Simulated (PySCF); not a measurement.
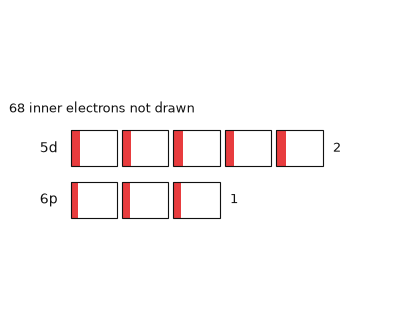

Figure 1. The outer shells of the nominal configuration: a box for each of the 2l + 1 orbitals, shaded by the share of the shell that is filled, with the electron count at the right.

Run report: Ta²⁺, atomic calculation

- system: Ta²⁺, configuration 1s2 2s2 2p6 3s2 3p6 3d10 4s2 4p6 4d10 4f14 5s2 5p6 5d2 6p1, multiplicity 4.
- method: unrestricted LC-wPBE, aug-cc-pwCVTZ-PP with ECP60, scalar-relativistic core potential (PySCF)

**Input**
```python
from pyscf import gto, scf, dft, mp, cc
mol = gto.M(atom="Ta 0 0 0", charge=2, spin=3, symmetry="D2h",
            basis="aug-cc-pwCVTZ-PP",
            ecp="aug-cc-pwCVTZ-PP")
mf = dft.UKS(mol, xc="LC_WPBE")
mf.irrep_nelec = {'Ag': (2, 1), 'B1g': (1, 0), 'B1u': (1, 1), 'B2u': (2, 1), 'B3u': (1, 1)}
mf.kernel()
```

The script is an equivalent of what the driver set up; the driver started from orbitals of its own, so the log can be shorter than this script's would be, and it computed the properties (radii, ⟨L²⟩, response) afterwards. It held the occupations shell by shell, which the script's counts by irreducible representation don't always enforce.

Hardware: 1 CPU thread, shared host.

**Log (extracts)**
```
damping factor = 0
level_shift factor = 0
DIIS = <class 'pyscf.scf.diis.CDIIS'>
diis_start_cycle = 1
diis_space = 10
diis_damp = 0
SCF conv_tol = 1e-09
SCF conv_tol_grad = None
number electrons alpha = 7  beta = 4
XC functionals = LC_WPBE
    O. A. Vydrov and G. E. Scuseria.,  J. Chem. Phys. 125, 234109 (2006)
cycle= 1 E= -56.2334182585789  delta_E= -0.00479  |g|= 0.0187  |ddm|= 0.285
cycle= 2 E= -56.2337683208907  delta_E= -0.00035  |g|= 0.00612  |ddm|= 0.121
cycle= 3 E= -56.2338757286639  delta_E= -0.000107  |g|= 0.00368  |ddm|= 0.0587
cycle= 4 E= -56.2339471858521  delta_E= -7.15e-05  |g|= 0.00273  |ddm|= 0.0336
cycle= 5 E= -56.2340277793586  delta_E= -8.06e-05  |g|= 0.00165  |ddm|= 0.0281
cycle= 6 E= -56.2340699811775  delta_E= -4.22e-05  |g|= 0.000559  |ddm|= 0.0292
cycle= 7 E= -56.2340719834145  delta_E= -2e-06  |g|= 0.000476  |ddm|= 0.00361
cycle= 8 E= -56.2340754714578  delta_E= -3.49e-06  |g|= 0.000337  |ddm|= 0.00574
cycle= 9 E= -56.234078636643  delta_E= -3.17e-06  |g|= 7.22e-05  |ddm|= 0.0117
cycle= 10 E= -56.2340787512297  delta_E= -1.15e-07  |g|= 1.77e-05  |ddm|= 0.00185
cycle= 11 E= -56.2340787532757  delta_E= -2.05e-09  |g|= 2.91e-06  |ddm|= 0.000337
cycle= 12 E= -56.234078753296  delta_E= -2.03e-11  |g|= 3.42e-07  |ddm|= 3.83e-05
converged SCF energy = -56.234078753296  <S^2> = 3.7512494  2S+1 = 4.0006247
```

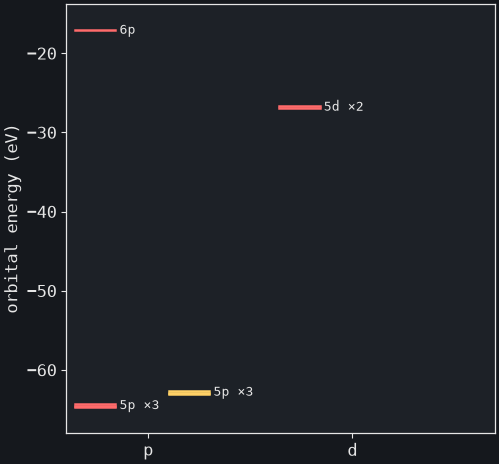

Figure 2. Orbital energies of the mean field, from the top down to −64.7 eV, by angular momentum, α spin at the left of each column and β at the right; ×n counts the orbitals under one label. Empty levels that the record names by l alone aren't drawn. The highest filled orbital is 6p α at −17.1 eV, the lowest empty one s α at −17.7 eV.

**Results in brief**

```tsv
quantity	value
outcome	converged
total energy (valence electrons, under a core potential)	−56.234079 hartree
⟨S²⟩	3.751
⟨L²⟩	13.95
SCF iterations	12
CPU time	9.8 s (integrals apart)
```

**Remarks**

The driver held the occupations shell by shell, and empty s and d levels lie below the filled 6p. This is not the ground configuration of the species. ⟨L²⟩ departs from that of the intended term, so the determinant mixes terms.
